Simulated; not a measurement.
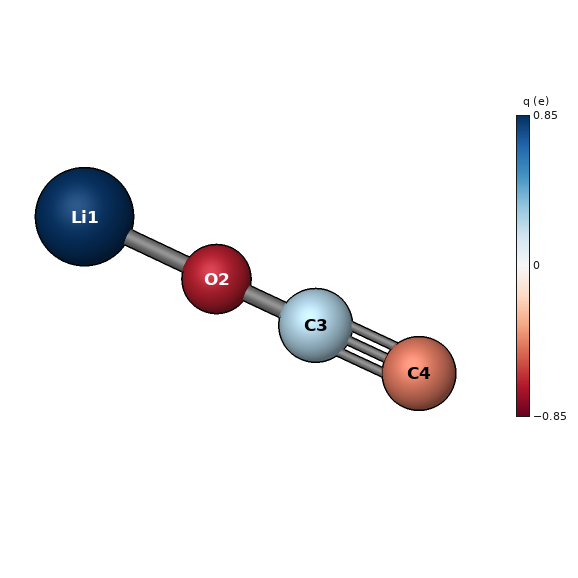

Atoms are coloured by their Mulliken charges. State: neutral, doublet. The computed structure is the end point of a PBE0-D4/def2-TZVP optimisation. No frequency run is at hand to confirm it as a minimum. Properties computed with UKS PBE0-D4/def2-TZVP.

Q: Which atom carries the highest charge (most positive or least negative)?

A: Li1 (0.84 e).

Q: And the lowest?

A: O2 (−0.66 e).

List the Mulliken charges.

```json
{"atom": "Li1", "value (e)": "0.84"}
{"atom": "O2", "value (e)": "−0.66"}
{"atom": "C3", "value (e)": "0.26"}
{"atom": "C4", "value (e)": "−0.44"}
```

Mulliken values depend strongly on the basis set and can even reverse the polarity of a bond.

The PBE0-D4/def2-TZVP relaxation behind this (4 atoms in its input) took 2.8 min of wall time on 2 threads of Intel Xeon Platinum 8375C. The host was shared, so the time is rough. The program was a development build.
